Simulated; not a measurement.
CHBrO (SMILES O[C]Br)

```xyz
4

C     0.2184    0.1825   -0.3748
Br   -0.2059   -1.5212   -1.2703
O    -0.8746    0.7748   -0.0821
H    -1.6958    0.3025   -0.3409
```

Geometry: PBE0-D3(BJ)/def2-SVP.

The calculation used isolated molecule in a Gaussian basis; Kohn-Sham density functional theory, functional PBE0.

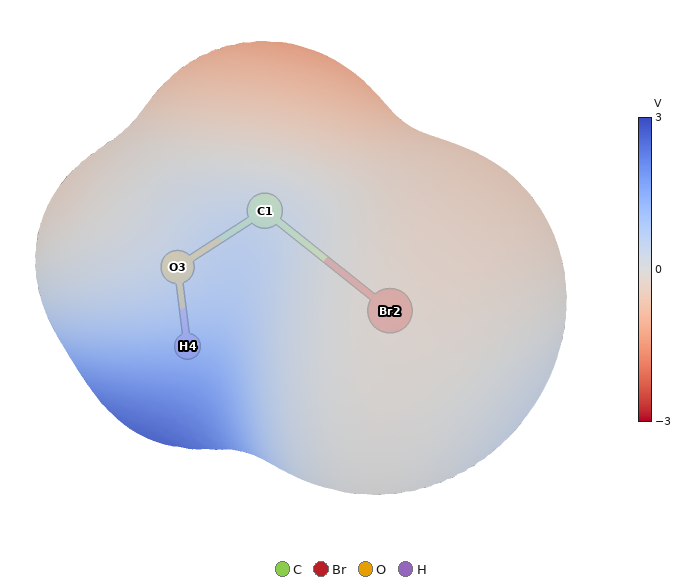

Figure 1. The electrostatic potential painted on the density surface at 0.001 e/bohr³, seen across its widest extent; red is negative and blue positive.

### Which sites attract a positive test charge, and which a negative one?

A positive charge is drawn to the negative regions and a negative charge to the positive ones. The most negative region (about −1.2 V, or −28 kcal/mol for a unit charge) lies over C1, the most positive (about +2.5 V, or +58 kcal/mol for a unit charge) over H4.

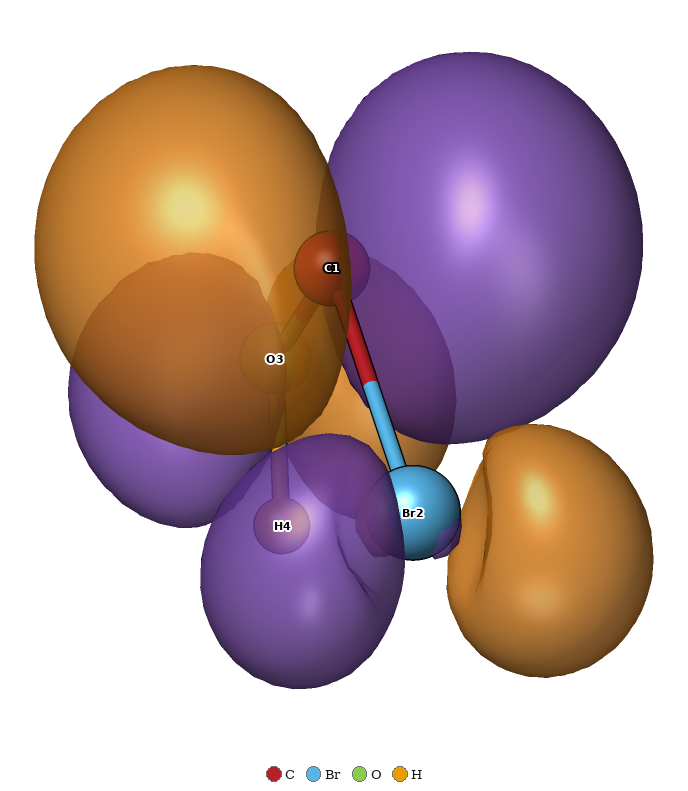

Figure 2. One frontier orbital at ±0.1 Å⁻³ᐟ² (orange and purple are the two phases), seen at an oblique angle.

### Which orbital is it: HOMO or LUMO?

The LUMO, at −2.12 eV. By Hirshfeld shares it lies mainly on C1 (about 65 %), O3 (about 20 %) and Br2 (about 15 %); it changes sign across the molecular plane (π type); π-antibonding (a node) across C1–O3.

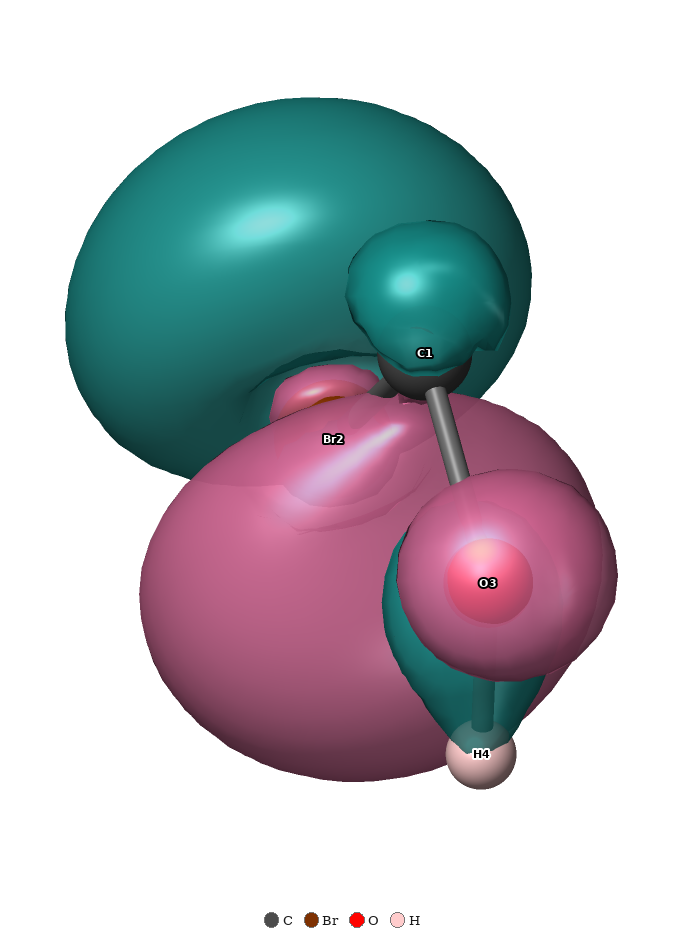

Figure 3. The HOMO−1 at ±0.15 Å⁻³ᐟ² (teal and pink are the two phases), seen at an oblique angle.

### Where does this orbital lie, and at what energy?

Its weight (Hirshfeld) is mainly on Br2 (about 85 %), O3 (about 10 %) and C1 (about 5 %); it is symmetric in the molecular plane (an in-plane orbital: σ, lone-pair or in-plane π type); largely a lone pair of Br2. Its energy is −8.92 eV.

The run behind this (4 atoms in its input) needed 11 s on one thread of Intel Xeon at 2.5 GHz (Skylake/Cascade Lake). Command: `dft run input.yaml --threads 1 --pin off --max-ram 2610MiB --events-out events.jsonl --progress --plain --runs-dir runs`. The host was shared with other jobs. The program was a development build.
